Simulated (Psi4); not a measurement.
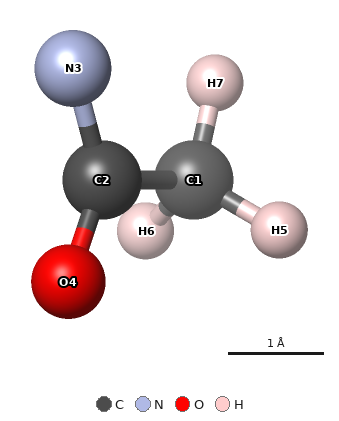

Fig. 1: The structure (ball-and-stick view, seen at a tilt; atoms are numbered from 1 in the order of the input). Bond lengths as drawn: C–C 1.56 Å, C–H 1.09 Å, C–N 1.27 Å and C–O 1.23 Å.

**Single-point calculation of C2H3NO (charge −1)**

The run: single-point calculation of C2H3NO, charge −1, multiplicity 2. Method and program: HF/3-21G, UHF (Psi4 1.11).

The geometry is that of the parent species in another charge or spin state. The geometry comes from this level: GFN2-xTB.

**The input (c2h3no.json)**
```
{
 "schema_name": "qcschema_input",
 "schema_version": 1,
 "molecule": {
  "schema_name": "qcschema_molecule",
  "schema_version": 2,
  "symbols": ["C", "C", "N", "O", "H", "H", "H"],
  "geometry": [-0.24500299, 1.23478484, -0.26941825, 0.28045425, -1.60624831, 0.34032078, 2.53493532, -1.97262841, 1.06367014, -1.42770698, -3.15013566, 0.08065351, -0.84085254, 1.3192934, -2.23269252, -1.75869252, 1.83870352, 0.97936946, 1.45686546, 2.33623061, 0.03809688],
  "molecular_charge": -1,
  "molecular_multiplicity": 2,
  "fix_symmetry": "c1",
  "fix_com": true,
  "fix_orientation": true
 },
 "driver": "energy",
 "model": {
  "method": "hf",
  "basis": "3-21G"
 },
 "keywords": {
  "reference": "uhf",
  "puream": true,
  "e_convergence": 1e-09,
  "d_convergence": 1e-08,
  "scf_type": "pk",
  "maxiter": 200,
  "scf_properties": ["MAYER_INDICES", "QUADRUPOLE", "MULLIKEN_CHARGES"]
 }
}
```

Run as:
```bash
psi4 --qcschema c2h3no.json -n 1 --memory 1600MB
```

**What the program printed**
```
Psi4 1.11 release

   => Loading Basis Set <=

    Name: 3-21G
    Role: ORBITAL
    Keyword: BASIS

         ---------------------------------------------------------
                                   SCF
                              UHF Reference
                        1 Threads,   1525 MiB Core
         ---------------------------------------------------------

  ==> Geometry <==

    Molecular point group: c1
    Full point group: C1

    Geometry (in Bohr), charge = -1, multiplicity = 2:

       Center              X                  Y                   Z               Mass
    ------------   -----------------  -----------------  -----------------  -----------------
         C           -0.245002990000     1.234784840000    -0.269418250000    12.000000000000
         C            0.280454250000    -1.606248310000     0.340320780000    12.000000000000
         N            2.534935320000    -1.972628410000     1.063670140000    14.003074004430
         O           -1.427706980000    -3.150135660000     0.080653510000    15.994914619570
         H           -0.840852540000     1.319293400000    -2.232692520000     1.007825032230
         H           -1.758692520000     1.838703520000     0.979369460000     1.007825032230
         H            1.456865460000     2.336230610000     0.038096880000     1.007825032230

  Running in c1 symmetry.

  Rotational constants: A =      0.41494  B =      0.20886  C =      0.14272 [cm^-1]
  Rotational constants: A =  12439.55068  B =   6261.48824  C =   4278.76078 [MHz]
  Nuclear repulsion =  106.081895158823926

  Charge       = -1
  Multiplicity = 2
  Electrons    = 31
  Nalpha       = 16
  Nbeta        = 15

  ==> Algorithm <==

  SCF Algorithm Type is PK.
  DIIS enabled.
  MOM disabled.
  Fractional occupation disabled.
  Guess Type is SAD.
  Energy threshold   = 1.00e-09
  Density threshold  = 1.00e-08
  Integral threshold = 1.00e-12

  ==> Primary Basis <==

  Basis Set: 3-21G
    Blend: 3-21G
    Number of shells: 26
    Number of basis functions: 42
    Number of Cartesian functions: 42
    Spherical Harmonics?: true
    Max angular momentum: 1

  ==> Integral Setup <==

  Using in-core PK algorithm.
   Calculation information:
      Number of atoms:                   7
      Number of AO shells:              26
      Number of primitives:             45
      Number of atomic orbitals:        42
      Number of basis functions:        42

      Integral cutoff                 1.00e-12
      Number of threads:                 1

  Performing in-core PK
  Using 816312 doubles for integral storage.
  We computed 58321 shell quartets total.
  Whereas there are 61776 unique shell quartets.

  ==> DiskJK: Disk-Based J/K Matrices <==

    J tasked:                  Yes
    K tasked:                  Yes
    wK tasked:                  No
    Memory [MiB]:             1144
    Schwarz Cutoff:          1E-12

  Minimum eigenvalue in the overlap matrix is 1.5018999621E-02.
  Reciprocal condition number of the overlap matrix is 3.6013853702E-03.
    Using symmetric orthogonalization.

  ==> Pre-Iterations <==

  SCF Guess: Superposition of Atomic Densities via on-the-fly atomic UHF (no occupation information).

   -------------------------
    Irrep   Nso     Nmo
   -------------------------
     A         42      42
   -------------------------
    Total      42      42
   -------------------------

  ==> Iterations <==

                        Total Energy        Delta E     RMS |[F,P]|

   @UHF iter SAD:  -204.48459944216987   -2.04485e+02   0.00000e+00
   @UHF iter   1:  -205.41766429345196   -9.33065e-01   1.26773e-02 DIIS/ADIIS
   @UHF iter   2:  -205.53172981605815   -1.14066e-01   6.94512e-03 DIIS/ADIIS
   @UHF iter   3:  -205.56239874993358   -3.06689e-02   1.27028e-03 DIIS/ADIIS
   @UHF iter   4:  -205.56560227107633   -3.20352e-03   5.88632e-04 DIIS/ADIIS
   @UHF iter   5:  -205.56646929596647   -8.67025e-04   3.08531e-04 DIIS/ADIIS
   @UHF iter   6:  -205.56689130365433   -4.22008e-04   2.17996e-04 DIIS/ADIIS
   @UHF iter   7:  -205.56724314775769   -3.51844e-04   1.56520e-04 DIIS/ADIIS
   @UHF iter   8:  -205.56754340087085   -3.00253e-04   9.06815e-05 DIIS
   @UHF iter   9:  -205.56763748359151   -9.40827e-05   5.99989e-05 DIIS
   @UHF iter  10:  -205.56767883007635   -4.13465e-05   3.61987e-05 DIIS
   @UHF iter  11:  -205.56769410119293   -1.52711e-05   1.76963e-05 DIIS
   @UHF iter  12:  -205.56769760499424   -3.50380e-06   5.76447e-06 DIIS
   @UHF iter  13:  -205.56769788227155   -2.77277e-07   2.01378e-06 DIIS
   @UHF iter  14:  -205.56769790395555   -2.16840e-08   7.99913e-07 DIIS
   @UHF iter  15:  -205.56769790699445   -3.03891e-09   3.18268e-07 DIIS
   @UHF iter  16:  -205.56769790740705   -4.12598e-10   1.33632e-07 DIIS
   @UHF iter  17:  -205.56769790746651   -5.94582e-11   6.74324e-08 DIIS
   @UHF iter  18:  -205.56769790748012   -1.36140e-11   3.25528e-08 DIIS
   @UHF iter  19:  -205.56769790748370   -3.58114e-12   1.14779e-08 DIIS
   @UHF iter  20:  -205.56769790748376   -5.68434e-14   4.81655e-09 DIIS
  Energy and wave function converged.

  ==> Post-Iterations <==

   @Spin Contamination Metric:   5.828788414E-02
   @S^2 Expected:                7.500000000E-01
   @S^2 Observed:                8.082878841E-01
   @S   Expected:                5.000000000E-01
   @S   Observed:                5.000000000E-01

    Orbital Energies [Eh]
    ---------------------

    Alpha Occupied:

       1A    -20.114766     2A    -15.191171     3A    -11.001130
       4A    -10.970846     5A     -1.106643     6A     -0.932367
       7A     -0.772531     8A     -0.446015     9A     -0.400466
      10A     -0.394264    11A     -0.359334    12A     -0.293849
      13A     -0.277462    14A     -0.162000    15A     -0.129909
      16A     -0.106067

    Alpha Virtual:

      17A      0.470694    18A      0.475389    19A      0.517316
      20A      0.566903    21A      0.647079    22A      0.849956
      23A      0.911360    24A      1.157054    25A      1.184770
      26A      1.239989    27A      1.285976    28A      1.341065
      29A      1.388312    30A      1.476615    31A      1.523281
      32A      1.537364    33A      1.712228    34A      1.723633
      35A      1.727740    36A      1.904229    37A      2.205573
      38A      2.226876    39A      2.307799    40A      2.356489
      41A      3.083769    42A      3.887203

    Beta Occupied:

       1A    -20.117343     2A    -15.157588     3A    -11.007204
       4A    -10.967297     5A     -1.104703     6A     -0.855881
       7A     -0.746667     8A     -0.432976     9A     -0.402099
      10A     -0.370762    11A     -0.330036    12A     -0.284008
      13A     -0.249680    14A     -0.121134    15A     -0.061363

    Beta Virtual:

      16A      0.423243    17A      0.479929    18A      0.484796
      19A      0.520001    20A      0.563161    21A      0.654131
      22A      0.885094    23A      0.930975    24A      1.151093
      25A      1.204244    26A      1.245884    27A      1.276432
      28A      1.356164    29A      1.386578    30A      1.482239
      31A      1.526821    32A      1.541140    33A      1.740431
      34A      1.778906    35A      1.844799    36A      1.926259
      37A      2.207007    38A      2.210377    39A      2.308226
      40A      2.360541    41A      3.131242    42A      3.886610

    Final Occupation by Irrep:
              A
    DOCC [    15 ]
    SOCC [     1 ]
    NA   [    16 ]
    NB   [    15 ]

  @UHF Final Energy:  -205.56769790748376

   => Energetics <=

    Nuclear Repulsion Energy =            106.0818951588239258
    One-Electron Energy =                -498.4316221070254187
    Two-Electron Energy =                 186.7820290407177026
    Total Energy =                       -205.5676979074837618

  UHF NO Occupations:
  HONO-2 :   14  A 1.9986461
  HONO-1 :   15  A 1.9733259
  HONO-0 :   16  A 1.0000000
  LUNO+0 :   17  A 0.0266741
  LUNO+1 :   18  A 0.0013539
  LUNO+2 :   19  A 0.0009036
  LUNO+3 :   20  A 0.0002110

Computation Completed

Properties will be evaluated at   0.000000,   0.000000,   0.000000 [a0]

Properties computed using the SCF density matrix

 Multipole Moments:

 ------------------------------------------------------------------------------------
     Multipole            Electronic (a.u.)      Nuclear  (a.u.)        Total (a.u.)
 ------------------------------------------------------------------------------------

 L = 1.  Multiply by 2.5417464519 to convert [e a0] to [Debye]
 Dipole X            :         -5.9588400            5.3929194           -0.5659207
 Dipole Y            :         38.3566994          -35.7440374            2.6126620
 Dipole Z            :         -7.8841821            7.3011081           -0.5830740
 Magnitude           :                                                    2.7361001

 L = 2.  Multiply by 1.3450342976 to convert [e a0^2] to [Debye ang]
 Quadrupole XX       :        -93.8907987           68.0426330          -25.8481658
 Quadrupole XY       :          4.5000762           -4.4811352            0.0189410
 Quadrupole XZ       :        -21.2865723           19.1323220           -2.1542503
 Quadrupole YY       :       -169.5473713          141.8333799          -27.7139914
 Quadrupole YZ       :         24.5148626          -23.0518204            1.4630422
 Quadrupole ZZ       :        -34.4856243           15.0477574          -19.4378668
 Traceless XX        :          5.4171327           -6.9319571           -1.5148244
 Traceless YY        :        -70.2394399           66.8587898           -3.3806501
 Traceless ZZ        :         64.8223072          -59.9268327            4.8954745

 ------------------------------------------------------------------------------------
  Mulliken Charges: (a.u.)
   Center  Symbol    Alpha    Beta     Spin     Total
       1     C     3.38689  3.28117  0.10572 -0.66805
       2     C     2.55290  2.81385 -0.26095  0.63325
       3     N     4.44348  3.20794  1.23555 -0.65142
       4     O     4.37133  4.42769 -0.05635 -0.79902
       5     H     0.41454  0.42333 -0.00879  0.16213
       6     H     0.41440  0.42353 -0.00912  0.16207
       7     H     0.41645  0.42250 -0.00605  0.16104

   Total alpha = 16.00000, Total beta = 15.00000, Total charge = -1.00000

  Mayer Bond Indices:

  Total Bond Index:
  Irrep: 1 Size: 7 x 7

                 1                   2                   3                   4                   5

    1     0.00000000000000     0.80685655223446     0.00025383839038     0.02259585355290     0.93534778041144
    2     0.80685655223446     0.00000000000000     1.51610528753513     1.52412230211463    -0.01430611099165
    3     0.00025383839038     1.51610528753513     0.00000000000000     0.15014360798272     0.01175988026907
    4     0.02259585355290     1.52412230211463     0.15014360798272     0.00000000000000     0.00450632424931
    5     0.93534778041144    -0.01430611099165     0.01175988026907     0.00450632424931     0.00000000000000
    6     0.93547445525488    -0.01431373089250     0.01167768131709     0.00430046215377    -0.00453924746044
    7     0.93229986164289    -0.01158436290787     0.00934853383119     0.01135388136905    -0.00417178403213

                 6                   7

    1     0.93547445525488     0.93229986164289
    2    -0.01431373089250    -0.01158436290787
    3     0.01167768131709     0.00934853383119
    4     0.00430046215377     0.01135388136905
    5    -0.00453924746044    -0.00417178403213
    6     0.00000000000000    -0.00417528882898
    7    -0.00417528882898     0.00000000000000

  Alpha Contribution:
  Irrep: 1 Size: 7 x 7

                 1                   2                   3                   4                   5

    1     0.00000000000000     0.38833387272480    -0.00817556920808     0.00643845352883     0.46810099617492
    2     0.38833387272480     0.00000000000000     0.66659470719442     0.83689280531933    -0.00650634471888
    3    -0.00817556920808     0.66659470719442     0.00000000000000     0.05545922705487     0.00472606648222
    4     0.00643845352883     0.83689280531933     0.05545922705487     0.00000000000000     0.00197862183451
    5     0.46810099617492    -0.00650634471888     0.00472606648222     0.00197862183451     0.00000000000000
    6     0.46813081399492    -0.00649166134595     0.00465300643876     0.00191242421118    -0.00232539568296
    7     0.46540597166881    -0.00544998482200     0.00640054426627     0.00583212024286    -0.00212059407302

                 6                   7

    1     0.46813081399492     0.46540597166881
    2    -0.00649166134595    -0.00544998482200
    3     0.00465300643876     0.00640054426627
    4     0.00191242421118     0.00583212024286
    5    -0.00232539568296    -0.00212059407302
    6     0.00000000000000    -0.00212084688034
    7    -0.00212084688034     0.00000000000000

  Beta Contribution:
  Irrep: 1 Size: 7 x 7

                 1                   2                   3                   4                   5

    1     0.00000000000000     0.41852267950966     0.00842940759846     0.01615740002407     0.46724678423653
    2     0.41852267950966     0.00000000000000     0.84951058034072     0.68722949679530    -0.00779976627276
    3     0.00842940759846     0.84951058034072     0.00000000000000     0.09468438092785     0.00703381378684
    4     0.01615740002407     0.68722949679530     0.09468438092785     0.00000000000000     0.00252770241480
    5     0.46724678423653    -0.00779976627276     0.00703381378684     0.00252770241480     0.00000000000000
    6     0.46734364125996    -0.00782206954654     0.00702467487834     0.00238803794259    -0.00221385177748
    7     0.46689388997407    -0.00613437808588     0.00294798956491     0.00552176112619    -0.00205118995911

                 6                   7

    1     0.46734364125996     0.46689388997407
    2    -0.00782206954654    -0.00613437808588
    3     0.00702467487834     0.00294798956491
    4     0.00238803794259     0.00552176112619
    5    -0.00221385177748    -0.00205118995911
    6     0.00000000000000    -0.00205444194864
    7    -0.00205444194864     0.00000000000000

  Atomic Valences:

 #  #
 Irrep: 1
      1:    3.632828341486957
      2:    3.806879937092203
      3:    1.699288829325576
      4:    1.717022431422381
      5:    0.928596842445603
      6:    0.928424331543826
      7:    0.933070841074133

	total time  =          0 seconds =       0.00 minutes

    Psi4 run time: 0:00:00.57
```

**File result.json**
```
{
 "driver": "energy",
 "model": {
  "method": "hf",
  "basis": "3-21G"
 },
 "success": true,
 "return_result": -205.56769790748376,
 "properties": {
  "calcinfo_nbasis": 42,
  "calcinfo_nmo": 42,
  "calcinfo_nalpha": 16,
  "calcinfo_nbeta": 15,
  "calcinfo_natom": 7,
  "nuclear_repulsion_energy": 106.08189515882393,
  "return_energy": -205.56769790748376,
  "scf_one_electron_energy": -498.4316221070254,
  "scf_two_electron_energy": 186.7820290407177,
  "scf_dipole_moment": [-0.5659206539120651, 2.6126619641262536, -0.5830740098816252],
  "scf_total_energy": -205.56769790748376,
  "scf_iterations": 20
 }
}
```

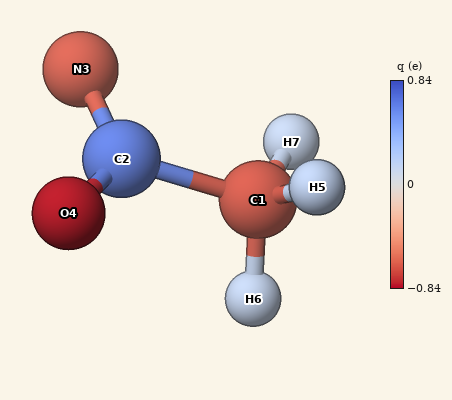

Fig. 2: Mulliken charges, as the colour of each atom (ball-and-stick view, seen at a tilt; atoms are numbered from 1 in the order of the input). By element: C −0.67 to +0.63, N −0.65, O −0.80 and H +0.16 e.

**Key numbers**

- outcome: converged
- total energy: −205.567698 hartree
- basis functions: 42
- ⟨S²⟩: 0.808
- hardware: 1 thread of Intel Xeon (Granite Rapids), 128 GiB of memory available, shared host
- wall time: 1.4 s
- peak memory: 0.18 GiB
